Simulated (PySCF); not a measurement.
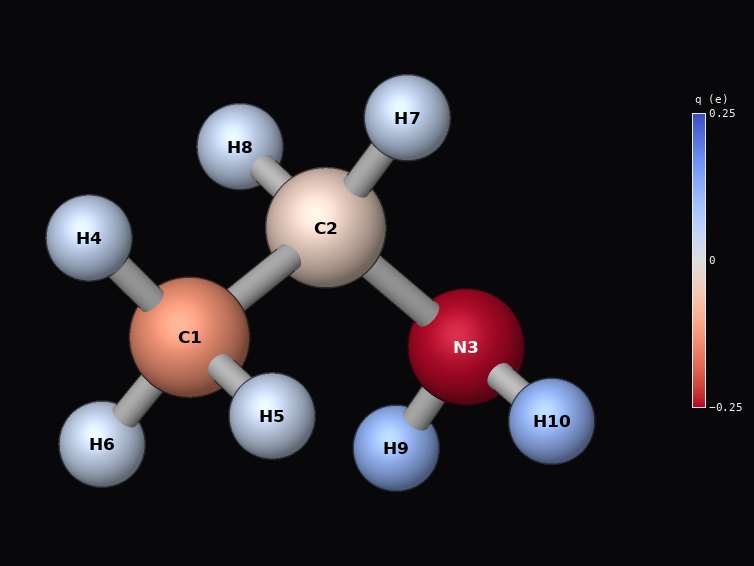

Atoms are coloured by their Hirshfeld charges. The geometry was computed by an optimisation with PBE0-D3(BJ)/def2-TZVP. No frequency run is at hand to confirm it as a minimum. Properties computed with PBE0/pcSseg-2, gas phase (PySCF 2.14.0).

Give the Hirshfeld charges atom by atom.

```csv
atom,value (e)
C1,−0.13
C2,−0.03
N3,−0.25
H4,0.04
H5,0.04
H6,0.04
H7,0.04
H8,0.04
H9,0.11
H10,0.11
```

The PBE0/pcSseg-2 NMR shielding run behind this (10 atoms in its input) took 9.6 s (wall time) on one thread of Intel Xeon 6975P-C, with a peak memory of 0.97 GiB. The host was shared with other jobs, which can slow a run.
